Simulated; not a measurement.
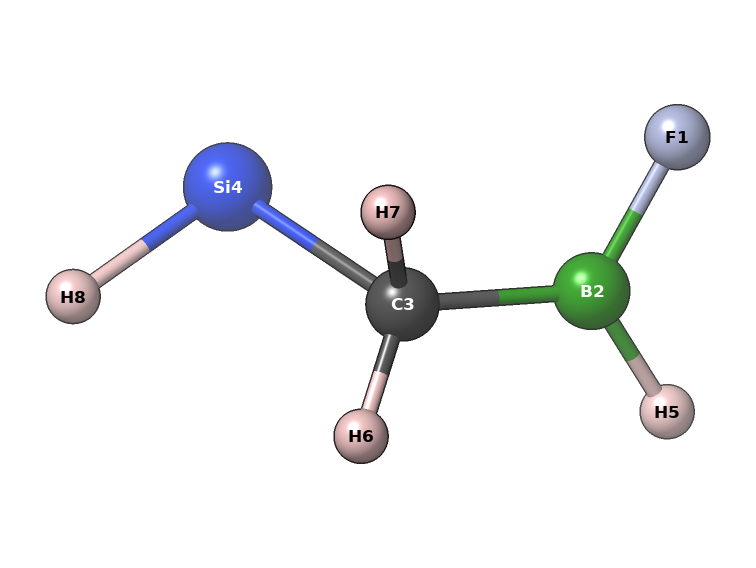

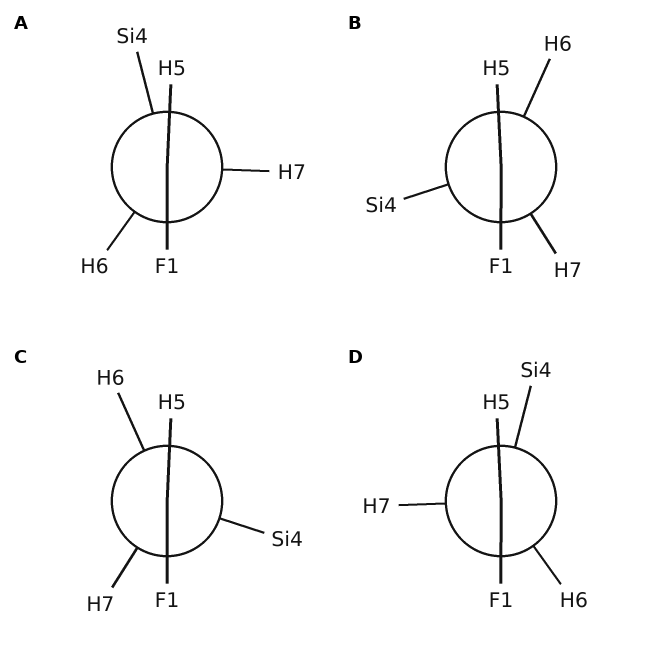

Depth is shown by fading: the farther an atom, the more it takes the colour of the background. Bonds that would overlap in a projection are set slightly apart. Computed geometry: PBE0-D4/def2-TZVP optimisation. No frequency run is at hand to confirm it as a minimum.

Question: Which Newman projection shows the view along B2–C3, with B2 in front?

Answer: B. The torsion angle F1–B2–C3–Si4 is 72°, synclinal (gauche).

Timing: the PBE0-D4/def2-TZVP run behind this (8 atoms in its input) took 43 s of wall time on 2 threads of Arm Neoverse V2. The host was shared, so the time is rough. The program was a development build.
